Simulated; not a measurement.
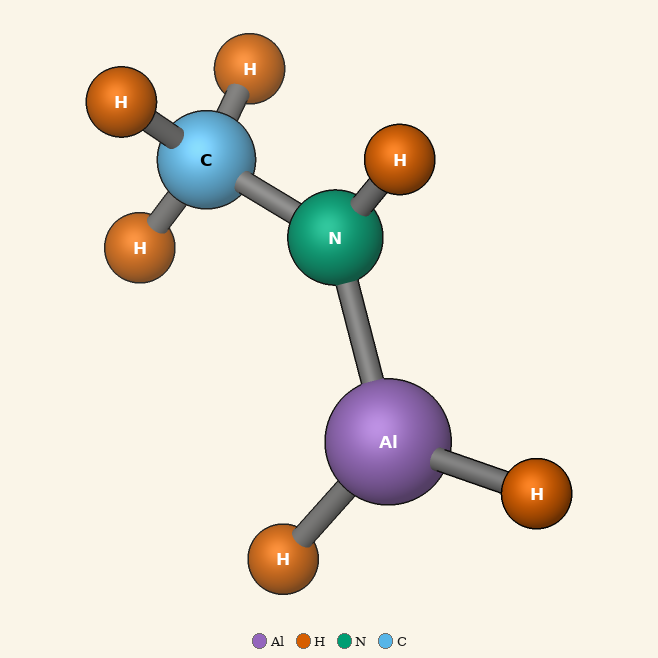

Computed geometry: PBE0-D4/def2-TZVP optimisation.

Question: Count the atoms of each element.

Answer: CH6AlN, 9 atoms: 1 carbon, 6 hydrogen, 1 aluminium and 1 nitrogen.

Question: How many atoms are distinct by symmetry?

Answer: 8: 1 Al, 1 H, 1 H, 1 N, 1 C, 1 H, 2 H, 1 H.

Question: Give the symmetry (Schoenflies symbol).

Answer: Cs.

Question: Count the bonded pairs by element.

Answer: 3 C–H, 2 Al–H, 1 C–N, 1 Al–N, 1 N–H. Sticks follow a distance rule.

The parts below concern this one geometry. Atoms keep their numbers from picture to picture.

**Geometry**

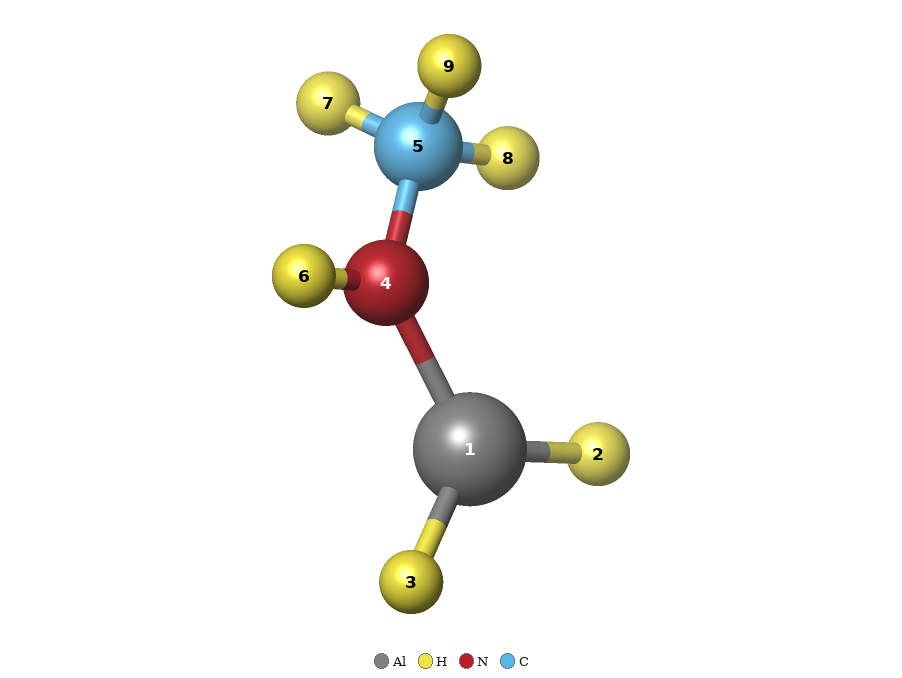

The atoms are numbered.

Estimate the angles H2–Al1–N4, H3–Al1–N4, Al1–N4–C5, Al1–N4–H6, C5–N4–H6, N4–C5–H8, N4–C5–H7.

```tsv
angle	degrees
H2–Al1–N4	117.5
H3–Al1–N4	117.5
Al1–N4–C5	128.5
Al1–N4–H6	119.5
C5–N4–H6	111.9
N4–C5–H8	109.8
N4–C5–H7	112.4
```

**Electronic properties**

Level of theory: RKS PBE0-D4/def2-TZVPP.

Question: Give the dispersion correction at this level.

Answer: −10.4 kJ/mol.

Question: Give the LUMO energy (Kohn–Sham orbital) at this level.

Answer: −0.67 eV.

Question: What is the HOMO energy (Kohn–Sham orbital)?

Answer: −6.88 eV.

**Dipole moment**

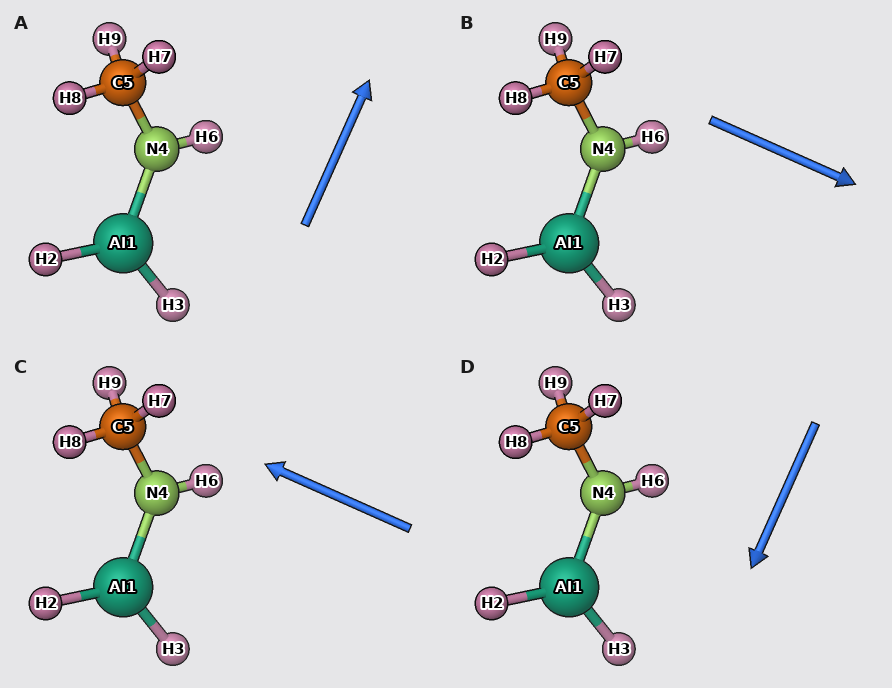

The same molecule four times, each with an arrow. Method: RKS PBE0-D4/def2-TZVP.

Question: Which arrow points along the dipole moment, from the negative to the positive end?

Answer: A. The dipole moment is 1.25 D; it points from the side of H2 to the side of H7, H9 (the outermost atoms at the two ends).

**Charges**

The questions are on Mulliken charges. Properties computed with RKS PBE0-D4/def2-TZVP.

Give the Mulliken charges atom by atom.

```tsv
atom	value (e)
Al1	0.33
H2	−0.11
H3	−0.11
N4	−0.43
C5	−0.27
H6	0.21
H7	0.12
H8	0.13
H9	0.12
```

**Thermal motion**

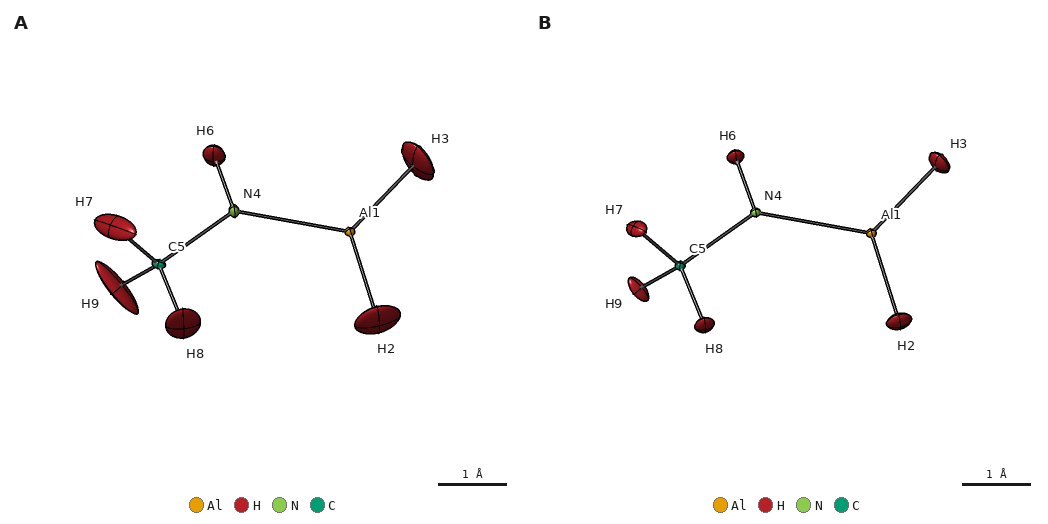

Displacement ellipsoids at the 50 % level, scaled by 0.7, from the internal vibrations of the free molecule (harmonic, no overall translation or rotation; no half-axis is drawn under 0.075 Å). Vibrations computed with RKS PBE0-D4/def2-TZVP. One panel is for 100 K, the other for 900 K.

Question: Which panel is for 900 K?

Answer: A.

Question: How much does the mean-square displacement of H9 grow, and why?

Answer: U_eq goes from 0.0205 to 0.0832 Å², a factor of 4.1. Modes below kT (626 cm⁻¹ at 900 K) grow about in proportion to T, and the lowest lies at 178 cm⁻¹; the mean-square amplitude of a mode is its zero-point value times coth(ħω/2kT), which comes close to 1 only above about 3kT.

Mulliken values depend strongly on the basis set and can even reverse the polarity of a bond.

Wall time of the runs with 9 atoms in the input: PBE0-D4/def2-TZVPP, 2.4 s; PBE0-D4/def2-TZVP relaxation, 23 s; PBE0-D4/def2-TZVP vibrational analysis, 2.2 min. They ran on 4 threads of Intel Xeon at 2.5 GHz. Launch command: `dft run in.yaml --threads 4 --pin off --events-out ev --progress --plain --max-ram 9574MiB`. Each time covers all that its run computed. The hosts were shared, and the program was a development build.
